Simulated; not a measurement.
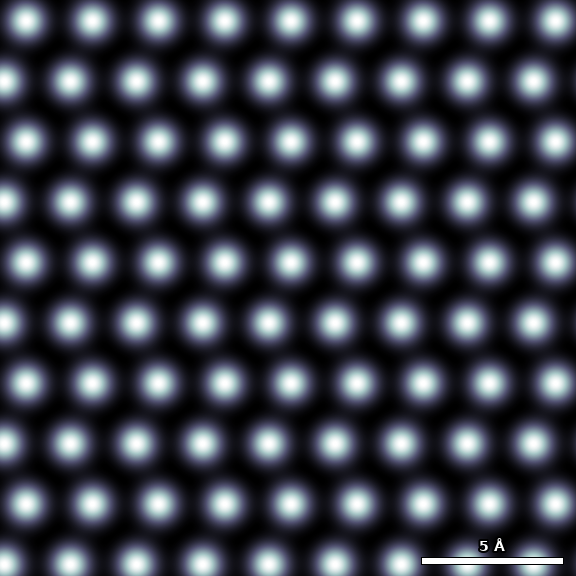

iDPC-like image of Os (P6_3/mmc, No. 194) along [100]. Simulated as the projected potential of neutral atoms (B = 0.8 Å²) blurred by a 0.94 Å probe, the thin-sample limit of integrated differential phase contrast. Atomic positions: the geometry relaxed at fixed volume with DFT r2SCAN, scalar-relativistic, plane waves, PAW.

> Interpret the image.

The columns repeat on a rectangular net of 2.37 × 4.32 Å (plane group p2mg). All columns are alike (Os). The shortest distance between visible columns is 2.30 Å in projection. Along the beam the structure repeats every 2.74 Å (by the cell; the image doesn't show it).

Time and hardware: a run of the r2SCAN fixed-volume relaxation behind this (2 atoms in its input) needed 9.3 s (wall time) on 2 threads (processor not recorded). The program was a development build.
